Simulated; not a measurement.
## Ligand exchange: C3H7I + BH2(OH) → C3H8O + BH2I

Species: C3H7I (1-iodopropane) `CCCI`, singlet; BH2(OH), singlet; C3H8O (1-propanol) `CCCO`, singlet; BH2I `BI`, singlet. The partners trade I for OH: C–I and B–OH bonds give way to C–OH and B–I.

Shapes, held fixed at every level: PBE0-D4/def2-TZVP. Flexible molecules stand in one conformer, not always the lowest. Programs: an electronic-structure code. Electronic energies: no zero-point or thermal term.

```
               level                    kind  ΔE (kJ/mol)  less CCSD(T)/def2-TZVPP
       HF/def2-TZVPP            Hartree–Fock       +105.1                    -10.5
   PBE-D4/def2-TZVPP                     GGA       +113.8                     -1.8
r2SCAN-D4/def2-TZVPP                meta-GGA       +114.0                     -1.6
 B3LYP-D4/def2-TZVPP           global hybrid       +119.8                     +4.2
  wB97X-V/def2-TZVPP  range-separated hybrid       +112.7                     -2.9
      MP2/def2-TZVPP     perturbation theory       +122.5                     +6.9
  CCSD(T)/def2-TZVPP   coupled cluster or CI       +115.6                      0.0
```

The highest level, CCSD(T)/def2-TZVPP, gives ΔE = +115.6 kJ/mol; the levels span +105.1 to +122.5. The column of differences is taken from that level and isn't an error. No measured value is set beside it here. For atoms past krypton def2 sets carry core potentials with scalar relativity. Correlated rows may include outer-core shells of I, which these sets cover unevenly.

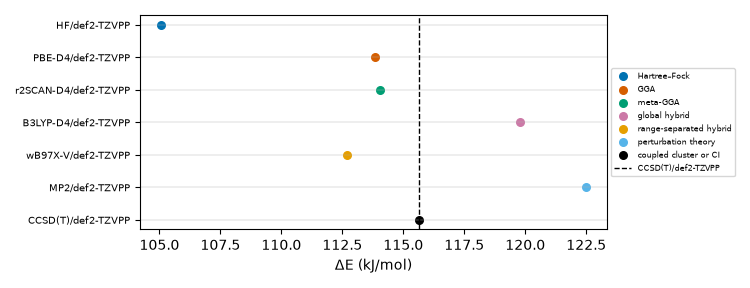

The values of the table, level by level.

Cost: 24 timed runs behind this (inputs of 4 to 12 atoms) needed 0.6 s to 3 min of wall time each (median 3.4 s), on 1 to 4 threads of Arm Neoverse V1 or Arm Neoverse V2 (where recorded). For example: PBE-D4/def2-TZVPP single point (4 runs), 0.6 to 2.8 s each on 2 to 4 threads; CCSD(T)/def2-TZVPP single point (4 runs), 2.2 s to 3 min each on 2 to 4 threads. This isn't a like-for-like benchmark. Some hosts were shared, and the program was a development build.
